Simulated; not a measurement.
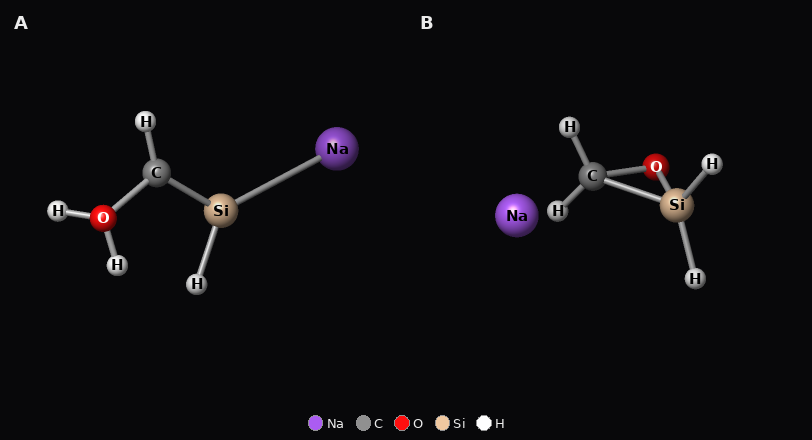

2 stationary structures of one formula. State: charge +1, singlet. Geometries: PBE0-D4/def2-TZVP. Electronic energies: RHF-CCSD(T) (frozen core)/def2-TZVPP, without zero-point energy. No frequency run is at hand to confirm each as a minimum. Each is one conformer, not always the lowest.

Question: Which is lowest in energy, and by how much?

Answer: B is lowest; A lies 206.1 kJ/mol above it (C1).

Give E(B) − E(A) in kJ/mol at these levels too: r2SCAN-D4/def2-TZVPP; B3LYP-D4/def2-TZVPP; PBE0-D4/def2-TZVPP; RHF-CCSD(T) (frozen core)/def2-TZVPP; PBE0-D4/def2-TZVP; ωB97M-V/def2-TZVPP; PBE-D4/def2-TZVPP.

```tsv
level	E(B) − E(A) (kJ/mol)
r2SCAN-D4/def2-TZVPP	−218.8
B3LYP-D4/def2-TZVPP	−209.3
PBE0-D4/def2-TZVPP	−208.6
RHF-CCSD(T) (frozen core)/def2-TZVPP	−206.1
PBE0-D4/def2-TZVP	−215.3
ωB97M-V/def2-TZVPP	−205.5
PBE-D4/def2-TZVPP	−198.7
```

Run times: 14 timed runs behind this (inputs of 8 atoms) needed 1.9 to 47 s of wall time each (median 3.1 s), on 2 threads of Intel Xeon Platinum 8488C. The hosts were shared with other jobs. The program was a development build.
